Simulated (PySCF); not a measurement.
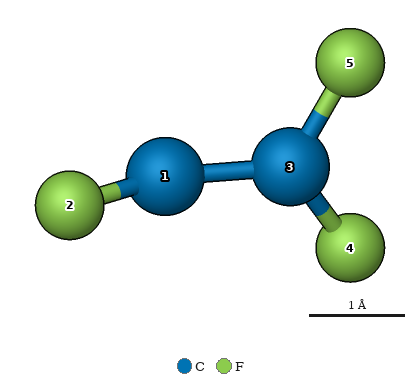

Fig. 1: The starting structure (ball-and-stick view, seen at a tilt; atoms are numbered from 1 in the order of the input). Bond lengths as drawn: C–C 1.34 Å and C–F 1.22 to 1.28 Å.

## Geometry relaxation of C₂F₃ (charge +1)

- system: C₂F₃, charge +1
- method: PBE0-D3(BJ)/def2-SVP geometry optimisation, gas phase (PySCF 2.14.0)

### Log
```
step   0  E = -374.56200633  max force = 0.039560
step   1  E = -374.56673841  max force = 0.007883
step   2  E = -374.56697905  max force = 0.007380
step   3  E = -374.56688062  max force = 0.009126
step   4  E = -374.56729377  max force = 0.004583
step   5  E = -374.56750433  max force = 0.002060
step   6  E = -374.56753061  max force = 0.001185
step   7  E = -374.56753318  max force = 0.001301
step   8  E = -374.56753732  max force = 0.001209
step   9  E = -374.56754102  max force = 0.000942
step  10  E = -374.56754503  max force = 0.000578
step  11  E = -374.56754871  max force = 0.000248
optimisation converged
```

### Trajectory as extended XYZ (Å, eV, eV/Å), 12 frames, from step=0 to step=11
```
5
Properties=species:S:1:pos:R:3:forces:R:3 step=0 energy=-10192.35134
C    -0.5397    0.1517   -0.4261   -1.2629   0.2862  -0.2886
F    -1.6811   -0.2060   -0.6760    0.8612  -0.0181   0.1644
C     0.7533   -0.0255   -0.1317    2.0342   0.0792   0.4611
F     1.6599    0.0248   -1.0389   -0.9351  -0.1588   0.3216
F     1.1842    0.0676    1.0738   -0.6975  -0.1885  -0.6585
5
Properties=species:S:1:pos:R:3:forces:R:3 step=1 energy=-10192.48011
C    -0.5543    0.2650   -0.4464   -0.4054   0.3732  -0.0833
F    -1.5656   -0.3583   -0.7019   -0.2223  -0.1773  -0.0272
C     0.7549   -0.0020   -0.1143    0.2426  -0.2489   0.0060
F     1.6242    0.0400   -1.0251    0.1890   0.0240   0.1245
F     1.1173    0.0680    1.0887    0.1961   0.0291  -0.0199
5
Properties=species:S:1:pos:R:3:forces:R:3 step=2 energy=-10192.48666
C    -0.5711    0.2731   -0.4433   -0.0867   0.3105  -0.1616
F    -1.5872   -0.3560   -0.6801    0.0246  -0.0998   0.0427
C     0.7538   -0.0023   -0.1317    0.3795  -0.3280   0.0567
F     1.6541    0.0357   -1.0128   -0.2632   0.0757  -0.0574
F     1.1268    0.0622    1.0690   -0.0542   0.0416   0.1196
5
Properties=species:S:1:pos:R:3:forces:R:3 step=3 energy=-10192.48398
C    -0.5664    0.2796   -0.4463   -0.4693   0.0439  -0.0017
F    -1.5964   -0.3367   -0.6699    0.2685  -0.0073   0.0473
C     0.7560   -0.0443   -0.1228    0.3274   0.3498   0.0811
F     1.6282    0.0420   -1.0270    0.0207  -0.2111  -0.0973
F     1.1551    0.0720    1.0670   -0.1473  -0.1752  -0.0294
5
Properties=species:S:1:pos:R:3:forces:R:3 step=4 energy=-10192.49522
C    -0.5707    0.2923   -0.4444   -0.1747   0.1170   0.0033
F    -1.5886   -0.3428   -0.6624    0.0849  -0.0471   0.0132
C     0.7560   -0.0310   -0.1276    0.2357   0.1198   0.0653
F     1.6311    0.0321   -1.0308   -0.0567  -0.1028   0.0071
F     1.1487    0.0621    1.0662   -0.0892  -0.0870  -0.0889
5
Properties=species:S:1:pos:R:3:forces:R:3 step=5 energy=-10192.50095
C    -0.5735    0.3263   -0.4387    0.0410   0.1059   0.0226
F    -1.5803   -0.3299   -0.6469   -0.0734  -0.0413  -0.0210
C     0.7556   -0.0265   -0.1327    0.0496  -0.0539   0.0351
F     1.6243    0.0055   -1.0406   -0.0134  -0.0042   0.0429
F     1.1503    0.0374    1.0600   -0.0038  -0.0065  -0.0796
5
Properties=species:S:1:pos:R:3:forces:R:3 step=6 energy=-10192.50167
C    -0.5730    0.3500   -0.4327    0.0589   0.0381   0.0024
F    -1.5818   -0.3060   -0.6396   -0.0563   0.0017  -0.0119
C     0.7549   -0.0330   -0.1357   -0.0064  -0.0609   0.0163
F     1.6208   -0.0149   -1.0449   -0.0078   0.0176   0.0126
F     1.1556    0.0167    1.0540    0.0117   0.0035  -0.0193
5
Properties=species:S:1:pos:R:3:forces:R:3 step=7 energy=-10192.50174
C    -0.5682    0.3789   -0.4259    0.0370  -0.0507  -0.0019
F    -1.5877   -0.2633   -0.6335    0.0071   0.0483   0.0037
C     0.7541   -0.0469   -0.1375   -0.0669  -0.0150  -0.0107
F     1.6149   -0.0422   -1.0505    0.0105   0.0165  -0.0098
F     1.1632   -0.0138    1.0485    0.0123   0.0009   0.0186
5
Properties=species:S:1:pos:R:3:forces:R:3 step=8 energy=-10192.50185
C    -0.5626    0.3916   -0.4229    0.0100  -0.0622  -0.0069
F    -1.5926   -0.2329   -0.6333    0.0290   0.0427   0.0091
C     0.7533   -0.0566   -0.1381   -0.0559   0.0206  -0.0256
F     1.6136   -0.0565   -1.0517    0.0071   0.0059  -0.0172
F     1.1649   -0.0329    1.0470    0.0099  -0.0071   0.0407
5
Properties=species:S:1:pos:R:3:forces:R:3 step=9 energy=-10192.50195
C    -0.5622    0.3906   -0.4230    0.0148  -0.0484  -0.0019
F    -1.5927   -0.2323   -0.6335    0.0113   0.0307   0.0048
C     0.7532   -0.0569   -0.1379   -0.0358   0.0236  -0.0147
F     1.6133   -0.0562   -1.0520    0.0053   0.0031  -0.0077
F     1.1650   -0.0326    1.0475    0.0044  -0.0090   0.0195
5
Properties=species:S:1:pos:R:3:forces:R:3 step=10 energy=-10192.50206
C    -0.5616    0.3888   -0.4230    0.0173  -0.0297  -0.0008
F    -1.5933   -0.2313   -0.6337   -0.0035   0.0168   0.0014
C     0.7531   -0.0569   -0.1379   -0.0161   0.0213  -0.0039
F     1.6134   -0.0557   -1.0522    0.0021   0.0017  -0.0038
F     1.1649   -0.0322    1.0478    0.0001  -0.0101   0.0071
5
Properties=species:S:1:pos:R:3:forces:R:3 step=11 energy=-10192.50216
C    -0.5608    0.3863   -0.4232    0.0105  -0.0112   0.0003
F    -1.5945   -0.2300   -0.6338   -0.0042   0.0058   0.0001
C     0.7533   -0.0567   -0.1379   -0.0049   0.0127   0.0014
F     1.6138   -0.0552   -1.0522    0.0008   0.0016  -0.0007
F     1.1647   -0.0318    1.0483   -0.0023  -0.0091  -0.0011
```

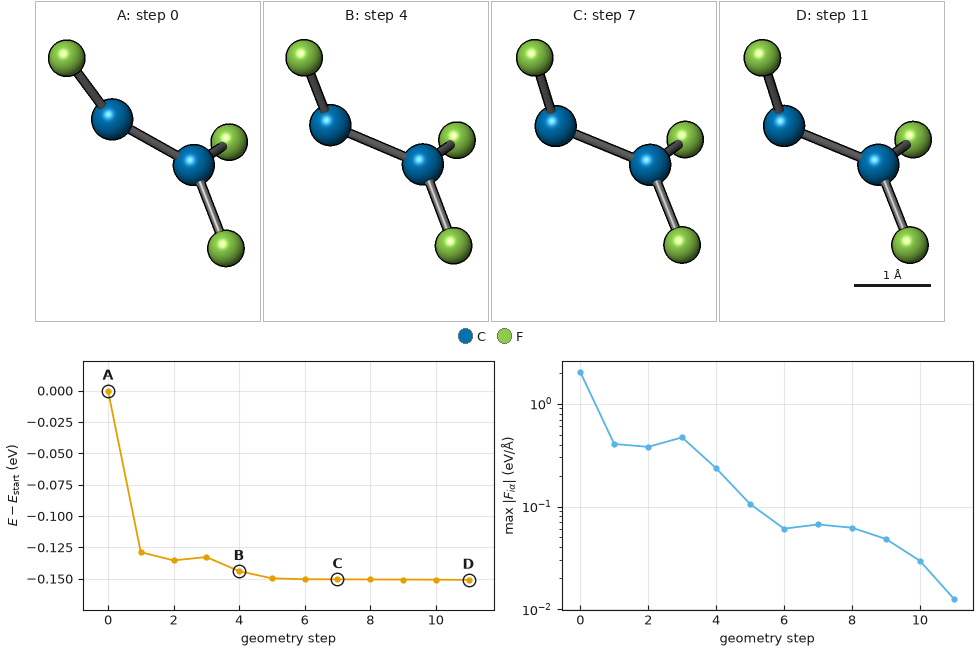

Fig. 2: Frames of the relaxation (ball-and-stick view, seen at a tilt) above the curves, on which the letters mark them (steps are counted from 0).

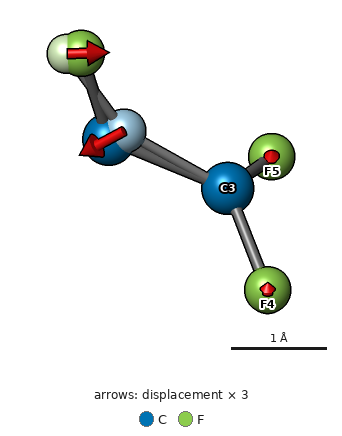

Fig. 3: Start (faint) and end (solid) with the displacements as red arrows, magnified 3 times (ball-and-stick view, seen at a tilt). The two geometries are laid on each other by the best rigid fit. The atom that moves furthest after the best rigid fit is C1 (0.20 Å). By element the largest moves are C 0.20 Å, F 0.15 Å. Among the contacts that change: C1–C3 1.338 → 1.416 Å, C3–F4 1.284 → 1.256 Å. Among the angles that change: F2–C1–C3 155.4° → 131.5°, F4–C3–F5 115.1° → 117.6°, C1–C3–F4 121.5° → 119.3°. After 11 geometry steps the energy has fallen by 0.151 eV. Largest force component: 2 eV/Å at the start, 0.013 eV/Å at the end. (Atoms are counted from 1 in the order of the input.)

The run was set up as follows.

### The input
```
{"job": {"xc": "PBE0", "basis": "def2-SVP", "d3": "d3bj", "grid": 1, "kind": "geom"}, "charge": 1, "multiplicity": 1}
C     -0.539656     0.151732    -0.426139
F     -1.681150    -0.206029    -0.675955
C      0.753314    -0.025495    -0.131718
F      1.659872     0.024841    -1.038911
F      1.184196     0.067606     1.073846
```

The first line tells a small driver script what to run in PySCF; the rest is the geometry in Å.

Launched with:
```bash
OMP_NUM_THREADS=1 python <driver script> task.json out
```

### Results in brief

| quantity | value |
| --- | --- |
| outcome | converged |
| total energy | −374.567549 hartree |
| point group | Cs |
| hardware | 1 CPU thread, shared host |
| wall time | 12 s |
| peak memory | 0.33 GiB |

Hardware used: one thread of Arm Neoverse V2. The machine was shared with other jobs.
